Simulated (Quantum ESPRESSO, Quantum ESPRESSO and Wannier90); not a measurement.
# 1T CoS2 monolayer: intrinsic Hall effects

Aim: the intrinsic anomalous Hall and Nernst conductivities of 1T CoS2 monolayer, and how far they are converged.

Main program and level: Quantum ESPRESSO and Wannier90; PBE with U = 3.5 eV on Co, plane waves, spinors with spin–orbit coupling; Wannier interpolation.

## Step 1: Set-up

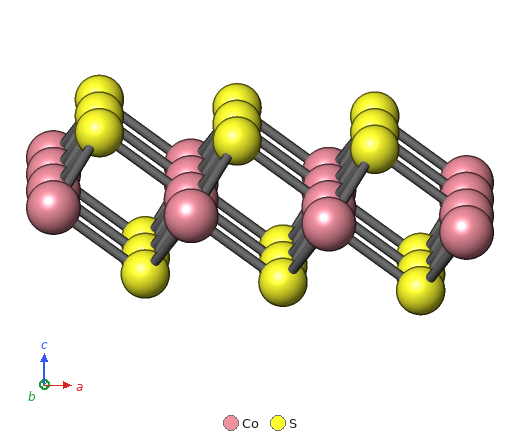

Start, viewed nearly edge on; cobalt pink, sulfur yellow. 3×3×1 cells are drawn. Some periodic images of atoms are drawn too.

The cell holds 3 atoms: 1 Co and 2 S. Its edges and angles: a = 3.169 Å, b = 3.169 Å, c = 15.670 Å, α = 90.0°, β = 90.0°, γ = 120.0°. own sheet built from covalent radii, 13 A of vacuum; start for a relaxation. Vacuum lies along c.

Structure file:

```cif
data_structure
_symmetry_space_group_name_H-M 'P 1'
_symmetry_Int_Tables_number 1
_cell_length_a 3.1693
_cell_length_b 3.1693
_cell_length_c 15.6700
_cell_angle_alpha 90.000
_cell_angle_beta 90.000
_cell_angle_gamma 120.000
_cell_volume 136.31
loop_
_atom_site_label
_atom_site_type_symbol
_atom_site_fract_x
_atom_site_fract_y
_atom_site_fract_z
_atom_site_occupancy
Co1 Co 0.00000 0.00000 0.50000 1
S2 S 0.33333 0.66667 0.58506 1
S3 S 0.66667 0.33333 0.41494 1
```

 

## Step 2: Coarse relaxation

The built sheet is only a guess, so atoms and in-plane cell are relaxed first, cheaply: no spin–orbit coupling and a coarse mesh. The height of the cell is held.

relax.in

```
&control
  calculation = 'vc-relax', prefix = 'w', outdir = './tmp', pseudo_dir = './pseudo', forc_conv_thr = 2e-03, etot_conv_thr = 1e-5, nstep = 45
/
&system
  ibrav = 0, nat = 3, ntyp = 2
  ecutwfc = 86
  occupations = 'smearing', smearing = 'fd', degauss = 0.003675
  nspin = 2
  starting_magnetization(1) = 0.265
/
&electrons
  conv_thr = 1e-09, mixing_beta = 0.4, electron_maxstep = 100
/
&ions
/
&cell
  cell_dofree = '2Dxy', press_conv_thr = 2.0
/
CELL_PARAMETERS angstrom
 3.1693200000 0.0000000000 0.0000000000
 -1.5846600000 2.7447120000 0.0000000000
 0.0000000000 0.0000000000 15.6700000000
ATOMIC_SPECIES
 Co 1.0 Co.upf
 S 1.0 S.upf
ATOMIC_POSITIONS crystal
 Co 0.0000000000 0.0000000000 0.5000000000
 S 0.3333333300 0.6666666700 0.5850599500
 S 0.6666666700 0.3333333300 0.4149400500
K_POINTS automatic
 6 6 1 0 0 0
HUBBARD ortho-atomic
 U Co-3d 3.5
```

The run is started by

```console
OMP_NUM_THREADS=1 mpirun -n 4 pw.x -nk 4 -in relax.in > relax.out
```

The log of the run:

```text
[excerpt: banner, timings and solver notes left out]
Program PWSCF v.7.5 starts
     bravais-lattice index     =            0
     lattice parameter (alat)  =       5.9891  a.u.
     unit-cell volume          =     919.8743 (a.u.)^3
     number of atoms/cell      =            3
     number of atomic types    =            2
     number of electrons       =        29.00
     number of Kohn-Sham states=           19
[...]
Called by h_psi:
                                        0.00s GPU  (    2282 calls)
     General routines
     Parallel routines
     Hubbard U routines
=------------------------------------------------------------------------------=
   JOB DONE.
=------------------------------------------------------------------------------=
=------------------------------------------------------------------------------=
   JOB DONE.
=------------------------------------------------------------------------------=
[key lines of the parts left out:]
!    total energy              =    -350.09345880 Ry
total magnetization       =    -0.00 Bohr mag/cell
the Fermi energy is    -0.9734 ev
convergence has been achieved in  17 iterations
```

Run time: 5 min. Hardware: 4 MPI ranks of Arm Neoverse V1, shared host; 20 min of CPU time.

Over 11 geometries the lattice constant goes from 3.169 to 3.180 Å and the thickness between the outer atoms from 2.67 to 2.58 Å; the total force ends at 2.0e-4 eV/Å.

## Step 3: Relaxation

A finer mesh and a tighter force limit finish the relaxation; a new start also renews the basis for the changed cell.

relax.in

```
&control
  calculation = 'vc-relax', prefix = 'w', outdir = './tmp', pseudo_dir = './pseudo', forc_conv_thr = 4e-04, etot_conv_thr = 1e-5, nstep = 45
/
&system
  ibrav = 0, nat = 3, ntyp = 2
  ecutwfc = 86
  occupations = 'smearing', smearing = 'fd', degauss = 0.003675
  nspin = 2
  starting_magnetization(1) = 0.265
/
&electrons
  conv_thr = 1e-09, mixing_beta = 0.4, electron_maxstep = 100
/
&ions
/
&cell
  cell_dofree = '2Dxy', press_conv_thr = 0.5
/
CELL_PARAMETERS angstrom
 3.1804086777 0.0000000000 0.0000000000
 -1.5902043388 2.7543147093 0.0000000000
 0.0000000000 0.0000000000 15.6700000000
ATOMIC_SPECIES
 Co 1.0 Co.upf
 S 1.0 S.upf
ATOMIC_POSITIONS crystal
 Co 0.0000000000 -0.0000000000 0.5000000000
 S 0.3333333333 0.6666666667 0.5823065380
 S 0.6666666667 0.3333333333 0.4176934620
K_POINTS automatic
 8 8 1 0 0 0
HUBBARD ortho-atomic
 U Co-3d 3.5
```

The log of the run:

```text
[excerpt: banner, timings and solver notes left out]
[banner, memory and clock lines left out]
     bravais-lattice index     =            0
     lattice parameter (alat)  =       6.0101  a.u.
     unit-cell volume          =     926.3222 (a.u.)^3
     number of atoms/cell      =            3
     number of atomic types    =            2
     number of electrons       =        29.00
[...]
total   stress  (Ry/bohr**3)                   (kbar)     P=       -1.00
  -0.00000362   0.00000000  -0.00000000           -0.53        0.00       -0.00
   0.00000000  -0.00000362  -0.00000000            0.00       -0.53       -0.00
  -0.00000000  -0.00000000  -0.00001305           -0.00       -0.00       -1.92
     XML data file, charge density, pseudopotentials, collected wavefunctions
                                        0.00s GPU  (    2384 calls)
     Hubbard U routines
     Hubbard U routines
[key lines of the parts left out:]
!    total energy              =    -350.09389152 Ry
total magnetization       =    -0.00 Bohr mag/cell
the Fermi energy is    -0.9484 ev
convergence has been achieved in  15 iterations
```

It took 5.1 min on 4 MPI ranks; 20 min of CPU time.

Over 10 geometries the lattice constant goes from 3.180 to 3.153 Å and the thickness between the outer atoms from 2.58 to 2.64 Å; the total force ends at 0.0017 eV/Å.

## Step 4: SCF on spinors

Anomalous and spin Hall currents need spin–orbit coupling here, so the states are spinors from the start. The run fixes the density and the energy scale for the windows of the Wannier step. With the coupling on, the direction of the moments lowers the symmetry and decides which components may be finite.

Starting order: parallel moments, majority spin along (0.00, 0.00, 1.00).

scf.in

```
&control
  calculation = 'scf', prefix = 'w', outdir = './tmp', pseudo_dir = './pseudo'
/
&system
  ibrav = 0, nat = 3, ntyp = 2
  ecutwfc = 82
  occupations = 'smearing', smearing = 'fd', degauss = 0.003675
  nbnd = 39
  noncolin = .true., lspinorb = .true.
  starting_magnetization(1) = 0.265, angle1(1) = 0.0000, angle2(1) = 0.0000
/
&electrons
  conv_thr = 1e-09, mixing_beta = 0.4, mixing_mode = 'plain', electron_maxstep = 100
/
CELL_PARAMETERS angstrom
 3.15345547 0.00000000 0.00000000
 -1.57672773 2.73097255 0.00000000
 0.00000000 0.00000000 15.67000000
ATOMIC_SPECIES
 Co 1.0 Co.upf
 S 1.0 S.upf
ATOMIC_POSITIONS crystal
 Co 0.00000000 0.00000000 0.50000000
 S 0.33333333 0.66666667 0.58413013
 S 0.66666667 0.33333333 0.41586987
K_POINTS automatic
 8 8 1 0 0 0
HUBBARD ortho-atomic
 U Co-3d 3.5
```

The run is started by

```console
OMP_NUM_THREADS=1 mpirun -n 4 pw.x -nk 4 -in scf.in > scf.out
```

The log of the run:

```text
[excerpt: banner, timings and solver notes left out]
[banner, memory and clock lines left out]
     bravais-lattice index     =            0
     lattice parameter (alat)  =       5.9592  a.u.
     unit-cell volume          =     910.6880 (a.u.)^3
     number of atoms/cell      =            3
     number of atomic types    =            2
     number of electrons       =        29.00
     number of Kohn-Sham states=           39
     kinetic-energy cutoff     =      82.0000  Ry
     charge density cutoff     =     328.0000  Ry
     scf convergence threshold =      1.0E-09
     mixing beta               =       0.4000
     number of iterations used =            8  plain     mixing
     Exchange-correlation= PBE
                           (   1   4   3   4   0   0   0)
     Noncollinear calculation with spin-orbit
     Hubbard projectors: ortho-atomic
     Hubbard parameters of DFT+U (Dudarev formulation) in eV:
     U(Co-3d) =  3.5000
     Internal variables: lda_plus_u =T, lda_plus_u_kind = 0
     Internal variables: orbital_resolved =F, hub_pot_fix =F, apply_U = F
     celldm(1)=   5.959167  celldm(2)=   0.000000  celldm(3)=   0.000000
     celldm(4)=   0.000000  celldm(5)=   0.000000  celldm(6)=   0.000000
     crystal axes: (cart. coord. in units of alat)
[... cut ...]
     estimated scf accuracy    <       0.00146255 Ry
     total magnetization       =     0.00    -0.00     0.88 Bohr mag/cell
     absolute magnetization    =     1.02 Bohr mag/cell
     iteration # 99     ecut=    82.00 Ry     beta= 0.40
     total energy              =    -350.03602373 Ry
     estimated scf accuracy    <       0.00136793 Ry
     total magnetization       =    -0.00    -0.00     0.91 Bohr mag/cell
     absolute magnetization    =     1.05 Bohr mag/cell
     iteration #100     ecut=    82.00 Ry     beta= 0.40
     total energy              =    -350.03688041 Ry
     estimated scf accuracy    <       0.00258181 Ry
     total magnetization       =     0.00    -0.00     0.78 Bohr mag/cell
     absolute magnetization    =     0.90 Bohr mag/cell
     End of self-consistent calculation
     convergence NOT achieved after 100 iterations: stopping
     XML data file, charge density
                                        0.00s GPU  (    1044 calls)
     Hubbard U routines
Note: The following floating-point exceptions are signalling: IEEE_UNDERFLOW_FLAG
Note: The following floating-point exceptions are signalling: IEEE_UNDERFLOW_FLAG
Note: The following floating-point exceptions are signalling: IEEE_UNDERFLOW_FLAG
Note: The following floating-point exceptions are signalling: IEEE_UNDERFLOW_FLAG
Note: The following floating-point exceptions are signalling: IEEE_UNDERFLOW_FLAG
Note: The following floating-point exceptions are signalling: IEEE_UNDERFLOW_FLAG
Note: The following floating-point exceptions are signalling: IEEE_UNDERFLOW_FLAG
```

It took 9.4 min on 4 MPI ranks.

No converged result was reached; the numbers in the log don't describe the system.

## Step 5: Outcome

| Quantity | Value |
| --- | --- |
| Hall conductivities | none obtained |

In words: The self-consistent run didn't converge, so no Wannier model was built.

[Logs and program files are shortened in this print: banners, set-up blocks, solver, clock and traceback lines can be left out without a mark of their own.]

[Logs are printed without paths, hosts, clocks, repeated set-up lines and the standing remarks that a program may print on its own settings, such as how far it seeks lower states.]

[Hosts, paths, dates, database ids (printed as entryN), source tags and the programs' standing remarks are cut or masked in the printed files.]

[Where a cell is said to come from a database of computed structures, the database is the Materials Project.]

[Lattice constants of own cells that a recipe calls measured were typed without a cited source.]
